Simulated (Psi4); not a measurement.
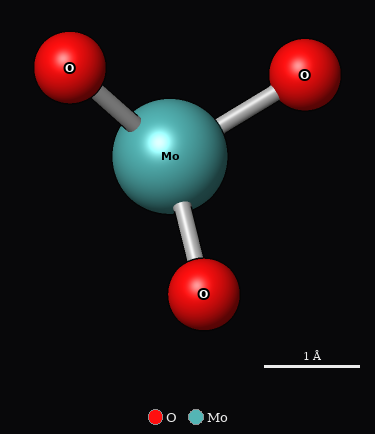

Fig. 1: The input geometry (ball-and-stick view, seen at a tilt). Sticks mark near contacts.

**Run report: MoO3, single-point calculation**

- system: MoO3, SMILES [O]=[Mo](=[O])=[O]
- method: MP2/def2-QZVP, RHF, core potentials def2 (Psi4 1.11)

The geometry comes from this level: PBE0-D4/def2-TZVP.

The input (run.py)
```python
import psi4

psi4.set_memory('1600 MB')
psi4.set_num_threads(1)
psi4.core.set_output_file('run.log', False)

mol = psi4.geometry("""
O     -1.82925489    -0.28308097     2.38577923
Mo    -0.26097118    -0.63589284    -0.37851214
O      2.84781727    -1.14819759     0.16780768
O     -0.65233346     1.95322092    -2.21362518
units bohr
symmetry c1
""")

psi4.set_options({
    'basis': 'def2-QZVP',
    'puream': True,
    'scf_type': 'df',
    'num_frozen_docc': 3,
})

energy_value, wavefunction = psi4.energy("mp2", return_wfn=True)
print(f'total energy {energy_value:.8f} hartree = {energy_value * 27.211386:.5f} eV')
```

Launch command:
```bash
python run.py
```

The program's output
```
=> Loading Basis Set <=

    Name: DEF2-QZVP
    Role: ORBITAL
    Keyword: BASIS

    !!!  WARNING: ECP capability is in beta. Please check occupations closely.  !!!

         ---------------------------------------------------------
                                   SCF
                              RHF Reference
                        1 Threads,   1525 MiB Core
         ---------------------------------------------------------

  ==> Geometry <==

    Molecular point group: c1
    Full point group: C1

    Geometry (in Bohr), charge = 0, multiplicity = 1:

       Center              X                  Y                   Z               Mass
    ------------   -----------------  -----------------  -----------------  -----------------
         O           -1.694271898372     0.086436251869     2.602522620401    15.994914619570
         MO          -0.125988188372    -0.266375618131    -0.161768749599    97.905404820000
         O            2.982800261628    -0.778680368131     0.384551070401    15.994914619570
         O           -0.517350468372     2.322738141869    -1.996881789599    15.994914619570

  Running in c1 symmetry.

  Rotational constants: A =      0.23711  B =      0.23709  C =      0.13665 [cm^-1]
  Rotational constants: A =   7108.42779  B =   7107.84232  C =   4096.80052 [MHz]
  Nuclear repulsion =  141.662163929513753

  Charge       = 0
  Multiplicity = 1
  Electrons    = 38
  Nalpha       = 19
  Nbeta        = 19

  ==> Algorithm <==

  SCF Algorithm Type is DF.
  DIIS enabled.
  MOM disabled.
  Fractional occupation disabled.
  Guess Type is SAD.
  Energy threshold   = 1.00e-08
  Density threshold  = 1.00e-08
  Integral threshold = 1.00e-12

  ==> Primary Basis <==

  Basis Set: DEF2-QZVP
    Blend: DEF2-QZVP
    Number of shells: 71
    Number of basis functions: 243
    Number of Cartesian functions: 307
    Spherical Harmonics?: true
    Max angular momentum: 4

  Core potential: DEF2-QZVP
    Number of shells: 4
    Number of ECP primitives: 14
    Number of ECP core electrons: 28
    Max angular momentum: 3

   => Loading Basis Set <=

    Name: (DEF2-QZVP AUX)
    Role: JKFIT
    Keyword: DF_BASIS_SCF

  ==> Integral Setup <==

  DFHelper Memory: AOs need 0.224 GiB; user supplied 1.118 GiB.
  SCF_SUBTYPE=INCORE selected. In-core MEM_DF algorithm will be used.
  Using in-core AOs.

  ==> MemDFJK: Density-Fitted J/K Matrices <==

    J tasked:                   Yes
    K tasked:                   Yes
    wK tasked:                   No
    Memory [MiB]:              1144
    Algorithm:                 Core
    Schwarz Cutoff:           1E-12
    Mask sparsity (%):       4.1999
    Fitting Condition:        1E-10

   => Auxiliary Basis Set <=

  Basis Set: (DEF2-QZVP AUX)
    Blend: DEF2-UNIVERSAL-JKFIT
    Number of shells: 124
    Number of basis functions: 486
    Number of Cartesian functions: 663
    Spherical Harmonics?: true
    Max angular momentum: 6

  Minimum eigenvalue in the overlap matrix is 4.3084794912E-04.
  Reciprocal condition number of the overlap matrix is 7.0559569768E-05.
    Using symmetric orthogonalization.

  ==> Pre-Iterations <==

  SCF Guess: Superposition of Atomic Densities via on-the-fly atomic UHF (no occupation information).

   -------------------------
    Irrep   Nso     Nmo
   -------------------------
     A        243     243
   -------------------------
    Total     243     243
   -------------------------

  ==> Iterations <==

                           Total Energy        Delta E     RMS |[F,P]|

   @DF-RHF iter SAD:  -290.59414611215459   -2.90594e+02   0.00000e+00
   @DF-RHF iter   1:  -291.36317233163157   -7.69026e-01   5.83003e-03 ADIIS/DIIS
   @DF-RHF iter   2:  -289.57848064886144    1.78469e+00   1.14605e-02 ADIIS/DIIS
   @DF-RHF iter   3:  -292.17634645787666   -2.59787e+00   6.88711e-04 ADIIS/DIIS
   @DF-RHF iter   4:  -292.18833120111083   -1.19847e-02   3.13086e-04 ADIIS/DIIS
   @DF-RHF iter   5:  -292.19206784347784   -3.73664e-03   1.98959e-04 ADIIS/DIIS
   @DF-RHF iter   6:  -292.19413220933433   -2.06437e-03   8.88318e-05 DIIS
   @DF-RHF iter   7:  -292.19549753575274   -1.36533e-03   3.84094e-05 DIIS
   @DF-RHF iter   8:  -292.19573081118369   -2.33275e-04   1.73334e-05 DIIS
   @DF-RHF iter   9:  -292.19576665448290   -3.58433e-05   1.02344e-05 DIIS
   @DF-RHF iter  10:  -292.19577691650272   -1.02620e-05   5.32563e-06 DIIS
   @DF-RHF iter  11:  -292.19578048856886   -3.57207e-06   2.51224e-06 DIIS
   @DF-RHF iter  12:  -292.19578153363949   -1.04507e-06   8.69317e-07 DIIS
   @DF-RHF iter  13:  -292.19578167935714   -1.45718e-07   4.73034e-07 DIIS
   @DF-RHF iter  14:  -292.19578172669731   -4.73402e-08   1.85562e-07 DIIS
   @DF-RHF iter  15:  -292.19578173503908   -8.34177e-09   5.28513e-08 DIIS
   @DF-RHF iter  16:  -292.19578173562178   -5.82702e-10   2.14060e-08 DIIS
   @DF-RHF iter  17:  -292.19578173569812   -7.63407e-11   8.31461e-09 DIIS
  Energy and wave function converged.

  ==> Post-Iterations <==

    Orbital Energies [Eh]
    ---------------------

    Doubly Occupied:

       1A    -20.597507     2A    -20.597485     3A    -20.597481
       4A     -3.240905     5A     -2.096395     6A     -2.096379
       7A     -2.077416     8A     -1.270377     9A     -1.247382
      10A     -1.247364    11A     -0.635226    12A     -0.635222
      13A     -0.589568    14A     -0.584873    15A     -0.584855
      16A     -0.489881    17A     -0.483665    18A     -0.483653
      19A     -0.481810

    Virtual:

      20A     -0.076072    21A      0.031003    22A      0.031010
      23A      0.036761    24A      0.054572    25A      0.054572
      26A      0.065587    27A      0.129990    28A      0.129993
      29A      0.145207    30A      0.203960    31A      0.204245
      32A      0.204245    33A      0.236481    34A      0.236494
      35A      0.239947    36A      0.266853    37A      0.266858
      38A      0.387742    39A      0.459225    40A      0.459231
      41A      0.464622    42A      0.477792    43A      0.490293
      44A      0.490297    45A      0.524520    46A      0.581292
      47A      0.581293    48A      0.610439    49A      0.610439
      50A      0.630713    51A      0.716493    52A      0.735326
      53A      0.735334    54A      0.745084    55A      0.781305
      56A      0.781314    57A      0.853846    58A      0.853852
      59A      0.863601    60A      1.017878    61A      1.017887
      62A      1.070659    63A      1.169334    64A      1.226226
      65A      1.226226    66A      1.322461    67A      1.348266
      68A      1.348276    69A      1.401916    70A      1.417875
      71A      1.417876    72A      1.547893    73A      1.557811
      74A      1.557823    75A      1.578237    76A      1.578254
      77A      1.581659    78A      1.631228    79A      1.693801
      80A      1.693805    81A      1.710080    82A      1.740862
      83A      1.745798    84A      1.745807    85A      1.822448
      86A      1.874083    87A      1.874101    88A      1.941748
      89A      1.979062    90A      2.002067    91A      2.002082
      92A      2.036614    93A      2.036632    94A      2.037017
      95A      2.300776    96A      2.300792    97A      2.382148
      98A      2.462681    99A      2.462708   100A      2.672389
     101A      2.672402   102A      2.803344   103A      2.803399
     104A      2.818852   105A      2.942399   106A      2.942433
     107A      2.954774   108A      2.971371   109A      3.066373
     110A      3.158638   111A      3.158662   112A      3.415448
     113A      3.415452   114A      3.420739   115A      3.463436
     116A      3.463441   117A      3.469739   118A      3.598495
     119A      3.598497   120A      3.601498   121A      3.624378
     122A      3.696587   123A      3.716213   124A      3.716241
     125A      3.878174   126A      3.878187   127A      4.052689
     128A      4.052733   129A      4.058529   130A      4.176066
     131A      4.180753   132A      4.180763   133A      4.241951
     134A      4.241981   135A      4.268734   136A      4.343074
     137A      4.343095   138A      4.374647   139A      4.391977
     140A      4.392001   141A      4.406578   142A      4.566938
     143A      4.600329   144A      4.600336   145A      4.644703
     146A      4.664483   147A      4.664497   148A      4.773082
     149A      4.926043   150A      4.926066   151A      5.209138
     152A      5.243697   153A      5.250980   154A      5.251038
     155A      5.531388   156A      5.531391   157A      5.537601
     158A      5.663781   159A      5.672348   160A      5.672404
     161A      5.825731   162A      5.825745   163A      5.875799
     164A      6.262789   165A      6.296510   166A      6.296574
     167A      7.246086   168A      8.849582   169A      8.849964
     170A      9.329872   171A      9.332414   172A      9.332422
     173A      9.338681   174A      9.338682   175A      9.351970
     176A      9.352394   177A      9.353063   178A      9.353071
     179A      9.353386   180A      9.353395   181A      9.359892
     182A      9.385700   183A      9.395931   184A      9.395933
     185A      9.403340   186A      9.425202   187A      9.425211
     188A      9.553625   189A      9.553649   190A      9.594825
     191A      9.696249   192A      9.696285   193A      9.805838
     194A      9.859518   195A     10.282446   196A     10.282683
     197A     11.494868   198A     11.502298   199A     11.502298
     200A     11.517623   201A     11.517625   202A     11.539956
     203A     11.592196   204A     11.614920   205A     11.614925
     206A     11.654946   207A     11.684074   208A     11.684088
     209A     12.000776   210A     12.000786   211A     12.020448
     212A     12.067962   213A     12.067982   214A     12.131310
     215A     12.146891   216A     12.558204   217A     12.558207
     218A     12.623181   219A     12.623204   220A     12.630875
     221A     12.660499   222A     12.660532   223A     12.705245
     224A     12.843304   225A     12.845181   226A     12.845194
     227A     12.871299   228A     13.027020   229A     13.027040
     230A     13.136704   231A     13.136735   232A     13.162476
     233A     13.679376   234A     14.799976   235A     14.800426
     236A     26.217191   237A     48.587097   238A     48.920111
     239A     48.920205   240A     85.919481   241A    255.611297
     242A    255.978201   243A    255.978307

    Final Occupation by Irrep:
              A
    DOCC [    19 ]
    NA   [    19 ]
    NB   [    19 ]

  @DF-RHF Final Energy:  -292.19578173569812

   => Energetics <=

    Nuclear Repulsion Energy =            141.6621639295137527
    One-Electron Energy =                -707.6410055914793702
    Two-Electron Energy =                 273.7830599262674696
    Total Energy =                       -292.1957817356981195

Computation Completed

Properties will be evaluated at   0.000000,   0.000000,   0.000000 [a0]

Properties computed using the SCF density matrix

 Multipole Moments:

 ------------------------------------------------------------------------------------
     Multipole            Electronic (a.u.)      Nuclear  (a.u.)        Total (a.u.)
 ------------------------------------------------------------------------------------

 L = 1.  Multiply by 2.5417464519 to convert [e a0] to [Debye]
 Dipole X            :         -5.2358136            4.4055885           -0.8302250
 Dipole Y            :        -11.0697287            9.3146936           -1.7550352
 Dipole Z            :         -6.7228207            5.6567727           -1.0660480
 Magnitude           :                                                    2.2149222

 ------------------------------------------------------------------------------------

	total time  =          4 seconds =       0.07 minutes

  //>>>>>>>>>>>>>>>>>>>>>>>>>>>>>>>>>>>//
  //               DFMP2               //
  //<<<<<<<<<<<<<<<<<<<<<<<<<<<<<<<<<<<//

   => Loading Basis Set <=

    Name: (DEF2-QZVP AUX)
    Role: RIFIT
    Keyword: DF_BASIS_MP2

	 --------------------------------------------------------
	                          DF-MP2
	      2nd-Order Density-Fitted Moller-Plesset Theory
	              RMP2 Wavefunction,   1 Threads

	 --------------------------------------------------------

   => Auxiliary Basis Set <=

  Basis Set: (DEF2-QZVP AUX)
    Blend: DEF2-QZVP-RI + DEF2-QZVPP-RI
    Number of shells: 145
    Number of basis functions: 675
    Number of Cartesian functions: 964
    Spherical Harmonics?: true
    Max angular momentum: 6

	 --------------------------------------------------------
	                 NBF =   243, NAUX =   675
	 --------------------------------------------------------
	   CLASS    FOCC     OCC    AOCC    AVIR     VIR    FVIR
	   PAIRS       3      19      16     224     224       0
	 --------------------------------------------------------

	-----------------------------------------------------------
	 ==================> DF-MP2 Energies <====================
	-----------------------------------------------------------
	 Reference Energy          =    -292.1957817356981195 [Eh]
	 Singles Energy            =      -0.0000000000000000 [Eh]
	 Same-Spin Energy          =      -0.4178660599404412 [Eh]
	 Opposite-Spin Energy      =      -1.0182730075905682 [Eh]
	 Correlation Energy        =      -1.4361390675310093 [Eh]
	 Total Energy              =    -293.6319208032291499 [Eh]
	-----------------------------------------------------------
	 ================> DF-SCS-MP2 Energies <==================
	-----------------------------------------------------------
	 SCS Same-Spin Scale       =       0.3333333333333333 [-]
	 SCS Opposite-Spin Scale   =       1.2000000000000000 [-]
	 SCS Same-Spin Energy      =      -0.1392886866468137 [Eh]
	 SCS Opposite-Spin Energy  =      -1.2219276091086817 [Eh]
	 SCS Correlation Energy    =      -1.3612162957554954 [Eh]
	 SCS Total Energy          =    -293.5569980314535883 [Eh]
	-----------------------------------------------------------

	total time  =          1 seconds =       0.02 minutes
```

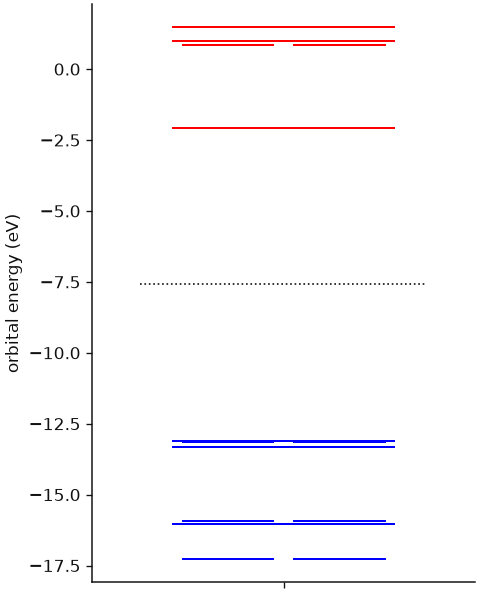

Fig. 2: Orbital energies near the frontier (SCF reference); the dotted line parts filled from empty levels, and levels within 0.02 eV of each other stand side by side. Highest filled −13.11 eV, lowest empty −2.07 eV, 11.04 eV apart.

Key numbers

- outcome: converged
- total energy: −293.631921 hartree
- SCF energy: −292.195782 hartree
- MP2 energy: −293.631921 hartree
- correlation energy: −1.436139 hartree
- basis functions: 243
- HOMO of the SCF reference: −13.11 eV
- LUMO of the SCF reference: −2.07 eV
- hardware: 1 thread of Intel Xeon (Granite Rapids), 12 GiB of memory available, shared host
- wall time: 5.7 s
- peak memory: 0.58 GiB
